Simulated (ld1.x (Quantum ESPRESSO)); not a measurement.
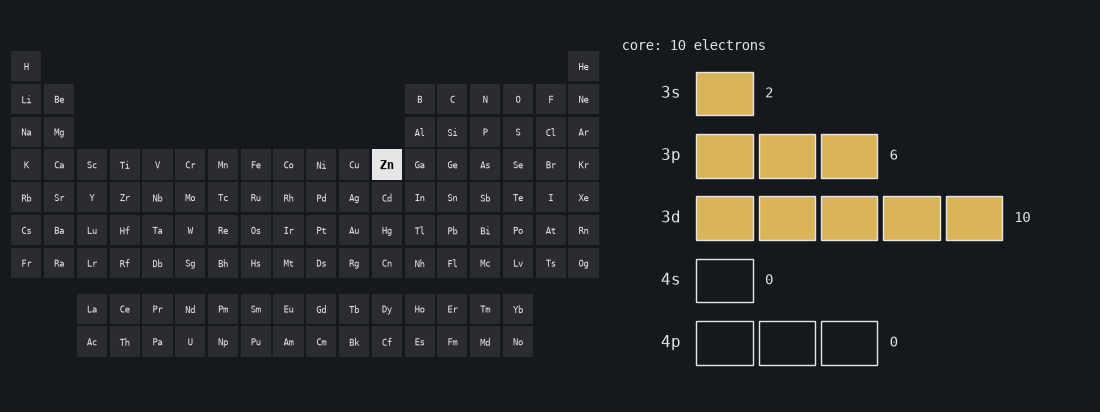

**Figure 1.** Left, the place of zinc in the periodic table; right, the valence shells of the reference configuration: a box for each of the 2l + 1 orbitals, shaded by the share of the shell that is filled, with the electron count at the right.

**Pseudopotential generation: Zn (part 1 of 2)**

- system: zinc (Zn, Z = 30), core [Ne], reference valence 3s2 3p6 3d10 4s0 4p0 (an ion of charge +2), valence charge 20.
- method: PAW potential, PW91, scalar-relativistic, made with ld1.x (Quantum ESPRESSO) 7.5

**The input**
```
 &input
   title='Zn', zed=30., rel=1, dft='PW91', iswitch=3,
   config='[Ar] 3d10 4s0 4p0',
   nld=3, rlderiv=1.60, eminld=-13.0, emaxld=5.0, deld=0.04
 /
 &inputp
   pseudotype=3, lpaw=.true., tm=.true., lloc=-1, rcloc=1.25,
   nlcc=.true., new_core_ps=.true.,
   which_augfun='BESSEL', rmatch_augfun=0.85,
   file_pseudopw='Zn.UPF', file_wfcaegen='ae.wfc', file_wfcncgen='nc.wfc', file_beta='beta', file_chi='chi', file_wfcusgen='us.wfc'
 /
6
3S  1  0   2.00   0.00  0.90  1.28  0.0
4S  2  0   0.00   0.00  0.90  1.28  0.0
3P  2  1   6.00   0.00  1.35  1.45  0.0
4P  3  1   0.00   0.00  1.35  1.45  0.0
3D  3  2  10.00   0.00  1.15  1.45  0.0
3D  3  2   0.00  -0.15  1.15  1.45  0.0
 &test
   configts(1)='3s2 3p6 3d10 4s0 4p0'
 /
```

**Input of the test run**
```
 &input
   title='Zn', zed=30., rel=1, dft='PW91', iswitch=2,
   config='[Ar] 3d10 4s0 4p0'
 /
 &test
   file_pseudo='Zn.UPF', nconf=8,
   configts(1)='3s2 3p6 3d10 4s0 4p0',
   configts(2)='3s2 3p6 3d10 4s2 4p0',
   configts(3)='3s2 3p6 3d10 4s1 4p0',
   configts(4)='3s2 3p6 3d9 4s0 4p0',
   configts(5)='3s2 3p6 3d9 4s2 4p1',
   configts(6)='3s2 3p6 3d10 4s0 4p1',
   configts(7)='3s2 3p5 3d10 4s2 4p0',
   configts(8)='3s1 3p6 3d10 4s2 4p0'
 /
```

Hardware: 1 CPU thread, shared host.

Run as:
```bash
ld1.x < Zn.in > Zn.out
```

**Output**
```
     Program LD1 v.7.5
     --------------------------- All-electron run ----------------------------

     Zn
     scalar relativistic calculation

     atomic number is 30.00
     dft =PW91   lsd =0 sic =0 latt =0  beta=0.20 tr2=1.0E-14
     Exchange-correlation= PW91
                           (   1   4   2   2   0   0   0)
     mesh =1201 r(mesh) =  99.36527 a.u. xmin = -7.00 dx = 0.01250
     1 Ry =  13.60569312 eV, c = 137.03599908

     n l     nl                  e(Ry)          e(Ha)          e(eV)
     1 0     1S 1( 2.00)      -701.8190      -350.9095     -9548.7342
     2 0     2S 1( 2.00)       -86.6645       -43.3322     -1179.1300
     2 1     2P 1( 6.00)       -75.3411       -37.6705     -1025.0674
     3 0     3S 1( 2.00)       -11.0357        -5.5178      -150.1481
     3 1     3P 1( 6.00)        -7.6731        -3.8365      -104.3973
     3 2     3D 1(10.00)        -2.2762        -1.1381       -30.9688
     4 0     4S 1( 0.00)        -1.7010        -0.8505       -23.1438
     4 1     4P 1( 0.00)        -1.1626        -0.5813       -15.8186

     final scf error:  6.4E-15 reached in  29 iterations

     Etot =   -3590.807103 Ry,   -1795.403551 Ha,  -48855.419505 eV

     Ekin =    3647.966866 Ry,    1823.983433 Ha,   49633.117698 eV
     Encl =   -8609.431444 Ry,   -4304.715722 Ha, -117137.282192 eV
     Eh   =    1513.684480 Ry,     756.842240 Ha,   20594.726515 eV
     Exc  =    -143.027004 Ry,     -71.513502 Ha,   -1945.981525 eV

     normalization and overlap integrals

     s(1S/1S) =  1.000000  <r> =   0.0503  <r2> =    0.0034  r(max) =   0.0329
     s(2S/2S) =  1.000000  <r> =   0.2262  <r2> =    0.0604  r(max) =   0.1894
     s(2P/2P) =  1.000000  <r> =   0.1982  <r2> =    0.0482  r(max) =   0.1513
     s(3S/3S) =  1.000000  <r> =   0.6817  <r2> =    0.5372  r(max) =   0.5908
     s(3P/3P) =  1.000000  <r> =   0.7138  <r2> =    0.6021  r(max) =   0.5908
     s(3D/3D) =  1.000000  <r> =   0.8800  <r2> =    1.0198  r(max) =   0.5691
     s(4S/4S) =  1.000000  <r> =   2.2255  <r2> =    5.6367  r(max) =   1.8895
     s(4P/4P) =  1.000000  <r> =   2.6963  <r2> =    8.2846  r(max) =   2.3078

     ------------------------ End of All-electron run ------------------------

     --------------------- Generating PAW atomic setup --------------------

      Generating local potential from pseudized AE potential:
      Matching radius rcloc =   1.2500

      Local pseudo, rcloc= 1.251 Estimated cut-off energy=    15.10 Ry

      Computing core charge for nlcc:

       r > 0.31 : true rho core
      Core charge pseudized with two Bessel functions
      Integrated core pseudo-charge :   7.67
      Wfc-us  3S rcutus= 1.282  Estimated cut-off energy=    33.86 Ry
      Wfc-us  4S rcutus= 1.282  Estimated cut-off energy=    70.16 Ry
      Wfc-us  3P rcutus= 1.453  Estimated cut-off energy=    41.18 Ry
      Wfc-us  4P rcutus= 1.453  Estimated cut-off energy=    78.51 Ry
      Wfc-us  3D rcutus= 1.453  Estimated cut-off energy=    55.61 Ry
      Wfc-us  3D rcutus= 1.453  Estimated cut-off energy=    98.85 Ry

     Required augmentation: BESSEL   radius:    0.850000
     Suggested rho cutoff for augmentation: 134.34 Ry

     Estimated PAW energy = -548.629349 Ryd

     The PAW screened D coefficients
    -1.44405     3.08214     0.00000     0.00000     0.00000     0.00000
     3.08214     1.43361     0.00000     0.00000     0.00000     0.00000
     0.00000     0.00000    -6.24494     0.05368     0.00000     0.00000
     0.00000     0.00000     0.05368    -1.62985     0.00000     0.00000
     0.00000     0.00000     0.00000     0.00000    -2.73165    -1.75847
     0.00000     0.00000     0.00000     0.00000    -1.75847    -3.98651

     The PAW descreened D coefficients (US)
     2.46957    -1.59421     0.00000     0.00000     0.00000     0.00000
    -1.59421    -2.83878     0.00000     0.00000     0.00000     0.00000
     0.00000     0.00000     8.98170    -4.16706     0.00000     0.00000
     0.00000     0.00000    -4.16706    -8.57290     0.00000     0.00000
     0.00000     0.00000     0.00000     0.00000    10.90123     1.66353
     0.00000     0.00000     0.00000     0.00000     1.66353    -6.96397

     ------------------- End of pseudopotential generation -------------------

     --------------------------- All-electron run ----------------------------

     Zn
     scalar relativistic calculation

     atomic number is 30.00
     dft = SLA  PW   GGX  GGC   lsd =0 sic =0 latt =0  beta=0.20 tr2=1.0E-14
     Exchange-correlation=  SLA  PW   GGX  GGC
                           (   1   4   2   2   0   0   0)
     mesh =1201 r(mesh) =  99.36527 a.u. xmin = -7.00 dx = 0.01250
     1 Ry =  13.60569312 eV, c = 137.03599908

     n l     nl                  e(Ry)          e(Ha)          e(eV)
     1 0     1S 1( 2.00)      -701.8190      -350.9095     -9548.7342
     2 0     2S 1( 2.00)       -86.6645       -43.3322     -1179.1300
     2 1     2P 1( 6.00)       -75.3411       -37.6705     -1025.0674
     3 0     3S 1( 2.00)       -11.0357        -5.5178      -150.1481
     3 1     3P 1( 6.00)        -7.6731        -3.8365      -104.3973
     3 2     3D 1(10.00)        -2.2762        -1.1381       -30.9688
     4 0     4S 1( 0.00)        -1.7010        -0.8505       -23.1438
     4 1     4P 1( 0.00)        -1.1626        -0.5813       -15.8186

     final scf error:  6.4E-15 reached in  29 iterations

     Etot =   -3590.807103 Ry,   -1795.403551 Ha,  -48855.419505 eV

     Ekin =    3647.966866 Ry,    1823.983433 Ha,   49633.117698 eV
     Encl =   -8609.431444 Ry,   -4304.715722 Ha, -117137.282192 eV
     Eh   =    1513.684480 Ry,     756.842240 Ha,   20594.726515 eV
     Exc  =    -143.027004 Ry,     -71.513502 Ha,   -1945.981525 eV

     normalization and overlap integrals

     s(1S/1S) =  1.000000  <r> =   0.0503  <r2> =    0.0034  r(max) =   0.0329
     s(2S/2S) =  1.000000  <r> =   0.2262  <r2> =    0.0604  r(max) =   0.1894
     s(2P/2P) =  1.000000  <r> =   0.1982  <r2> =    0.0482  r(max) =   0.1513
     s(3S/3S) =  1.000000  <r> =   0.6817  <r2> =    0.5372  r(max) =   0.5908
     s(3P/3P) =  1.000000  <r> =   0.7138  <r2> =    0.6021  r(max) =   0.5908
     s(3D/3D) =  1.000000  <r> =   0.8800  <r2> =    1.0198  r(max) =   0.5691
     s(4S/4S) =  1.000000  <r> =   2.2255  <r2> =    5.6367  r(max) =   1.8895
     s(4P/4P) =  1.000000  <r> =   2.6963  <r2> =    8.2846  r(max) =   2.3078

     ------------------------ End of All-electron run ------------------------

     Computing logarithmic derivative in   1.59611
     Computing logarithmic derivative in   1.59611
     Computing the partial wave expansion
     R is outside the sphere for l=    0 j= 0.00
     R is outside the sphere for l=    0 j= 0.00
     R is outside the sphere for l=    1 j= 0.00
     R is outside the sphere for l=    1 j= 0.00
     R is outside the sphere for l=    2 j= 0.00
     R is outside the sphere for l=    2 j= 0.00

     ---------------------- Testing the pseudopotential ----------------------

     Zn
     scalar relativistic calculation

     atomic number is 30.00   valence charge is 20.00
     dft = SLA  PW   GGX  GGC   lsd =0 sic =0 latt =0  beta=0.20 tr2=1.0E-14
     mesh =1201 r(mesh) =  99.36527 xmin = -7.00 dx = 0.01250

     n l     nl             e AE (Ry)        e PS (Ry)    De AE-PS (Ry)
     1 0     3S   1( 2.00)      -11.03569      -11.03569       -0.00000
     2 1     3P   1( 6.00)       -7.67306       -7.67306       -0.00000
     3 2     3D   1(10.00)       -2.27617       -2.27617        0.00000
     2 0     4S   1( 0.00)       -1.70104       -1.70104        0.00000
     3 1     4P   1( 0.00)       -1.16265       -1.16264       -0.00000

     eps = 7.7E-15  iter =  5

     Etot =   -3590.807103 Ry,   -1795.403551 Ha,  -48855.419505 eV
     Etotps =  -548.629273 Ry,    -274.314637 Ha,   -7464.481532 eV

     Ekin =     500.707328 Ry,     250.353664 Ha,    6812.470244 eV
     Encl =   -1280.080892 Ry,    -640.040446 Ha,  -17416.387795 eV
     Ehrt =     373.771293 Ry,     186.885646 Ha,    5085.417509 eV
     Ecxc =    -143.027001 Ry,     -71.513501 Ha,   -1945.981490 eV
     (Ecc =     -48.676605 Ry,     -24.338302 Ha,    -662.278944 eV)

     ---------------------- End of pseudopotential test ----------------------
```

**Output of the test run (extracts)**
```
     ---------------------- Testing the pseudopotential ----------------------

     Zn
     scalar relativistic calculation

     atomic number is 30.00   valence charge is 20.00
     dft =SLA  PW   GGX  GGC   lsd =0 sic =0 latt =0  beta=0.20 tr2=1.0E-14
     mesh =1201 r(mesh) =  99.36527 xmin = -7.00 dx = 0.01250

     n l     nl             e AE (Ry)        e PS (Ry)    De AE-PS (Ry)
     1 0     3S   1( 2.00)      -11.03569      -11.03569       -0.00000
     2 1     3P   1( 6.00)       -7.67306       -7.67306       -0.00000
     3 2     3D   1(10.00)       -2.27617       -2.27617        0.00000
     2 0     4S   1( 0.00)       -1.70104       -1.70104        0.00000
     3 1     4P   1( 0.00)       -1.16265       -1.16264       -0.00000

     eps = 7.7E-15  iter =  5

     Etot =   -3590.807103 Ry,   -1795.403551 Ha,  -48855.419505 eV
     Etotps =  -548.629273 Ry,    -274.314637 Ha,   -7464.481532 eV

     Ekin =     500.707328 Ry,     250.353664 Ha,    6812.470244 eV
     Encl =   -1280.080892 Ry,    -640.040446 Ha,  -17416.387795 eV
     Ehrt =     373.771293 Ry,     186.885646 Ha,    5085.417509 eV
     Ecxc =    -143.027001 Ry,     -71.513501 Ha,   -1945.981490 eV
     (Ecc =     -48.676605 Ry,     -24.338302 Ha,    -662.278944 eV)

     ---------------------- End of pseudopotential test ----------------------

     ---------------------- Testing the pseudopotential ----------------------

     Zn
     scalar relativistic calculation

     atomic number is 30.00   valence charge is 20.00
     dft =SLA  PW   GGX  GGC   lsd =0 sic =0 latt =0  beta=0.20 tr2=1.0E-14
     mesh =1201 r(mesh) =  99.36527 xmin = -7.00 dx = 0.01250

     n l     nl             e AE (Ry)        e PS (Ry)    De AE-PS (Ry)
     1 0     3S   1( 2.00)       -9.49858       -9.50140        0.00282
     2 1     3P   1( 6.00)       -6.13412       -6.13708        0.00296
     3 2     3D   1(10.00)       -0.75153       -0.75401        0.00248
     2 0     4S   1( 2.00)       -0.44436       -0.44445        0.00009
     3 1     4P   1( 0.00)       -0.08619       -0.08615       -0.00004

     eps = 2.6E-15  iter = 15

     Etot =   -3592.899891 Ry,   -1796.449945 Ha,  -48883.893332 eV
     Etotps =  -550.722335 Ry,    -275.361167 Ha,   -7492.959082 eV
     dEtot_ae =      -2.092788 Ry
     dEtot_ps =      -2.093061 Ry,   Delta E=       0.000274 Ry

     Ekin =     502.658495 Ry,     251.329247 Ha,    6839.017228 eV
     Encl =   -1312.225820 Ry,    -656.112910 Ha,  -17853.741818 eV
     Ehrt =     402.743751 Ry,     201.371876 Ha,    5479.607889 eV
     Ecxc =    -143.898761 Ry,     -71.949380 Ha,   -1957.842381 eV
     (Ecc =     -48.676605 Ry,     -24.338302 Ha,    -662.278944 eV)

     ---------------------- End of pseudopotential test ----------------------

     ---------------------- Testing the pseudopotential ----------------------

     Zn
     scalar relativistic calculation

     atomic number is 30.00   valence charge is 20.00
     dft =SLA  PW   GGX  GGC   lsd =0 sic =0 latt =0  beta=0.20 tr2=1.0E-14
     mesh =1201 r(mesh) =  99.36527 xmin = -7.00 dx = 0.01250

     n l     nl             e AE (Ry)        e PS (Ry)    De AE-PS (Ry)
     1 0     3S   1( 2.00)      -10.21078      -10.21188        0.00110
     2 1     3P   1( 6.00)       -6.84737       -6.84842        0.00104
     3 2     3D   1(10.00)       -1.46016       -1.46106        0.00090
     2 0     4S   1( 1.00)       -1.03419       -1.03422        0.00003
     3 1     4P   1( 0.00)       -0.57641       -0.57644        0.00003

     eps = 4.8E-15  iter = 12

     Etot =   -3592.167691 Ry,   -1796.083845 Ha,  -48873.931244 eV
     Etotps =  -549.989983 Ry,    -274.994992 Ha,   -7482.994932 eV
     dEtot_ae =      -1.360588 Ry
     dEtot_ps =      -1.360710 Ry,   Delta E=       0.000122 Ry

     Ekin =     501.937742 Ry,     250.968871 Ha,    6829.210884 eV
     Encl =   -1297.425997 Ry,    -648.712999 Ha,  -17652.379971 eV
     Ehrt =     388.976094 Ry,     194.488047 Ha,    5292.289363 eV
     Ecxc =    -143.477821 Ry,     -71.738911 Ha,   -1952.115208 eV
     (Ecc =     -48.676605 Ry,     -24.338302 Ha,    -662.278944 eV)

     ---------------------- End of pseudopotential test ----------------------

     ---------------------- Testing the pseudopotential ----------------------

     Zn
     scalar relativistic calculation

     atomic number is 30.00   valence charge is 20.00
     dft =SLA  PW   GGX  GGC   lsd =0 sic =0 latt =0  beta=0.20 tr2=1.0E-14
     mesh =1201 r(mesh) =  99.36527 xmin = -7.00 dx = 0.01250

     n l     nl             e AE (Ry)        e PS (Ry)    De AE-PS (Ry)
     1 0     3S   1( 2.00)      -12.57741      -12.82146        0.24405  !
     2 1     3P   1( 6.00)       -9.19946       -9.19946        0.00000
     3 2     3D   1( 9.00)       -3.73688       -3.73688        0.00000
     2 0     4S   1( 0.00)       -2.62570       -2.62570        0.00000
     3 1     4P   1( 0.00)       -1.97405       -1.97405        0.00000

     eps = 8.6E-18  iter =  4

     Etot =   -3587.819193 Ry,   -1793.909597 Ha,  -48814.766922 eV
     Etotps =  -209.530608 Ry,    -104.765304 Ha,   -2850.809155 eV
     dEtot_ae =       2.987910 Ry
     dEtot_ps =     339.098665 Ry,   Delta E=    -336.110755 Ry

     Ekin =    -114.471539 Ry,     -57.235769 Ha,   -1557.464627 eV
     Encl =       0.000000 Ry,       0.000000 Ha,       0.000000 eV
     Ehrt =       0.000000 Ry,       0.000000 Ha,       0.000000 eV
     Ecxc =     -95.059069 Ry,     -47.529535 Ha,   -1293.344528 eV
     (Ecc =     -48.676605 Ry,     -24.338302 Ha,    -662.278944 eV)

     ---------------------- End of pseudopotential test ----------------------

     ---------------------- Testing the pseudopotential ----------------------

     Zn
     scalar relativistic calculation

     atomic number is 30.00   valence charge is 20.00
     dft =SLA  PW   GGX  GGC   lsd =0 sic =0 latt =0  beta=0.20 tr2=1.0E-14
     mesh =1201 r(mesh) =  99.36527 xmin = -7.00 dx = 0.01250

     n l     nl             e AE (Ry)        e PS (Ry)    De AE-PS (Ry)
     1 0     3S   1( 2.00)      -10.15952       -7.86009       -2.29943  !
     2 1     3P   1( 6.00)       -6.78228       -8.31622        1.53394  !
     3 2     3D   1( 9.00)       -1.34338       -1.55624        0.21286  !
     2 0     4S   1( 2.00)       -0.64151       -0.23817       -0.40334  !
     3 1     4P   1( 1.00)       -0.19360       -0.10278       -0.09082  !

     eps = 2.9E-15  iter = 18

     Etot =   -3591.997064 Ry,   -1795.998532 Ha,  -48871.609745 eV
     Etotps =  -175.261878 Ry,     -87.630939 Ha,   -2384.559323 eV
     dEtot_ae =      -1.189961 Ry
     dEtot_ps =     373.367396 Ry,   Delta E=    -374.557357 Ry

     Ekin =     -80.202808 Ry,     -40.101404 Ha,   -1091.214795 eV
     Encl =       0.000000 Ry,       0.000000 Ha,       0.000000 eV
     Ehrt =       0.000000 Ry,       0.000000 Ha,       0.000000 eV
     Ecxc =     -95.059069 Ry,     -47.529535 Ha,   -1293.344528 eV
     (Ecc =     -48.676605 Ry,     -24.338302 Ha,    -662.278944 eV)

     ---------------------- End of pseudopotential test ----------------------

     ---------------------- Testing the pseudopotential ----------------------

     Zn
     scalar relativistic calculation

     atomic number is 30.00   valence charge is 20.00
     dft =SLA  PW   GGX  GGC   lsd =0 sic =0 latt =0  beta=0.20 tr2=1.0E-14
     mesh =1201 r(mesh) =  99.36527 xmin = -7.00 dx = 0.01250

     n l     nl             e AE (Ry)        e PS (Ry)    De AE-PS (Ry)
     1 0     3S   1( 2.00)      -10.34614      -10.34726        0.00112
     2 1     3P   1( 6.00)       -6.98288       -6.98460        0.00172
     3 2     3D   1(10.00)       -1.59116       -1.59272        0.00156
     2 0     4S   1( 0.00)       -1.11591       -1.11618        0.00027
     3 1     4P   1( 1.00)       -0.64086       -0.64061       -0.00025

     eps = 6.0E-15  iter = 20

     Etot =   -3591.700690 Ry,   -1795.850345 Ha,  -48867.577374 eV
     Etotps =  -549.522781 Ry,    -274.761390 Ha,   -7476.638317 eV
     dEtot_ae =      -0.893587 Ry
     dEtot_ps =      -0.893507 Ry,   Delta E=      -0.000080 Ry

     Ekin =     502.038429 Ry,     251.019215 Ha,    6830.580808 eV
     Encl =   -1294.649811 Ry,    -647.324905 Ha,  -17614.608029 eV
     Ehrt =     386.457430 Ry,     193.228715 Ha,    5258.021198 eV
     Ecxc =    -143.368829 Ry,     -71.684415 Ha,   -1950.632294 eV
     (Ecc =     -48.676605 Ry,     -24.338302 Ha,    -662.278944 eV)

     ---------------------- End of pseudopotential test ----------------------

     ---------------------- Testing the pseudopotential ----------------------

     Zn
     scalar relativistic calculation

     atomic number is 30.00   valence charge is 20.00
     dft =SLA  PW   GGX  GGC   lsd =0 sic =0 latt =0  beta=0.20 tr2=1.0E-14
     mesh =1201 r(mesh) =  99.36527 xmin = -7.00 dx = 0.01250

     n l     nl             e AE (Ry)        e PS (Ry)    De AE-PS (Ry)
     1 0     3S   1( 2.00)      -10.83438       -9.56242       -1.27197  !
     2 1     3P   1( 5.00)       -7.45692       -7.45692        0.00000
     3 2     3D   1(10.00)       -1.99931       -2.26334        0.26403  !
     2 0     4S   1( 2.00)       -1.18154       -0.15900       -1.02254  !
     3 1     4P   1( 0.00)       -0.66802       -0.66802        0.00000

     eps = 2.6E-15  iter = 28

     Etot =   -3586.130558 Ry,   -1793.065279 Ha,  -48791.791869 eV
     Etotps =  -174.419931 Ry,     -87.209966 Ha,   -2373.104057 eV
     dEtot_ae =       4.676545 Ry
     dEtot_ps =     374.209342 Ry,   Delta E=    -369.532797 Ry

     Ekin =     -79.360862 Ry,     -39.680431 Ha,   -1079.759529 eV
     Encl =       0.000000 Ry,       0.000000 Ha,       0.000000 eV
     Ehrt =       0.000000 Ry,       0.000000 Ha,       0.000000 eV
     Ecxc =     -95.059069 Ry,     -47.529535 Ha,   -1293.344528 eV
     (Ecc =     -48.676605 Ry,     -24.338302 Ha,    -662.278944 eV)
```

(Continued in part 2.) Outcome of the run: generated, but the overlap operator is not positive, so unusable.

The run behind this took 3.1 s of wall time on one thread (processor not recorded).
